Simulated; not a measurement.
```xyz
13

C    -2.2398    0.4374    0.6994
C    -1.2832    1.2174    1.4340
C    -1.7935   -0.4466   -0.2533
C    -0.4160   -0.6898   -0.6137
C    -0.0644   -1.5781   -1.5633
B    -3.7502    0.5897    0.9763
N    -0.5205    1.8549    2.0358
H    -4.5162   -0.0859    0.3347
H    -4.1587    1.3577    1.8064
H    -2.5545   -1.0221   -0.7911
H     0.3516   -0.1189   -0.0810
H    -0.8178   -2.1577   -2.1060
H     0.9821   -1.7512   -1.8250
```

Geometry: B3LYP-D3(BJ)/def2-SVP.

Theory: isolated molecule in a Gaussian basis; Kohn-Sham density functional theory, functional PBE0.

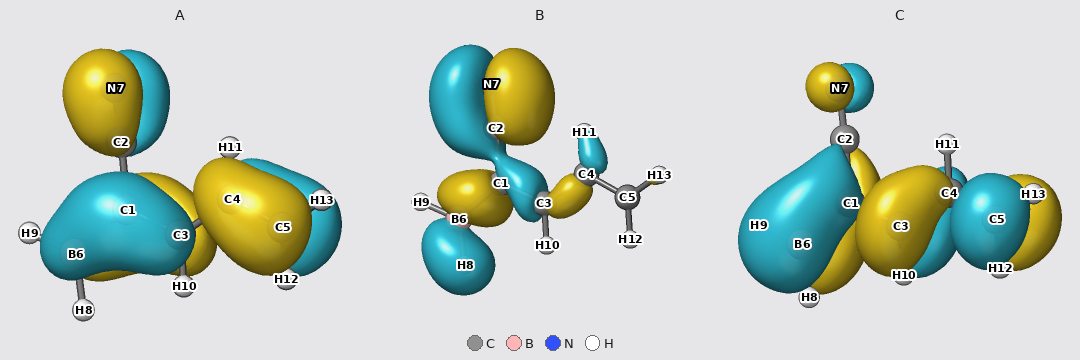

C$_{5}$H$_{6}$BN. Three frontier orbitals at ±0.08 Å⁻³ᐟ² (yellow and cyan are the two phases), in no order.

**Which picture is the HOMO−1, the HOMO and the LUMO?**

B is the HOMO−1 (−9.28 eV). Its weight (Hirshfeld) is mainly on N7 (about 40 %), C2 (about 25 %), B6 (about 10 %) and C1 (about 10 %); it is symmetric in the molecular plane (an in-plane orbital: σ, lone-pair or in-plane π type). A is the HOMO (−7.83 eV). By Hirshfeld shares it lies mainly on C1 (about 20 %), C5 (about 20 %), N7 (about 15 %), C4 (about 10 %), C3 (about 10 %) and B6 (about 5 %); it changes sign across the molecular plane (π type); π-bonding across C1–C3, C1–B6 and C4–C5; π-antibonding (a node) across C3–C4. C is the LUMO (−3.21 eV). Its weight (Hirshfeld) is mainly on B6 (about 20 %), C3 (about 20 %), C5 (about 20 %), C1 (about 15 %) and C4 (about 10 %); it changes sign across the molecular plane (π type); π-bonding across C1–B6 and C3–C4; π-antibonding (a node) across C1–C3 and C4–C5.

**What is the HOMO–LUMO gap?**

4.62 eV between the orbital energies.

Cost: the run behind this (13 atoms in its input) needed 3.6 s of wall time on 2 threads of Intel Xeon 6975P-C (Granite Rapids). Launch command: `dft run input.yaml --threads 2 --pin off --max-ram 5220MiB --events-out events.jsonl --progress --plain --runs-dir runs`. The host was shared, so the time is rough. The program was a development build.
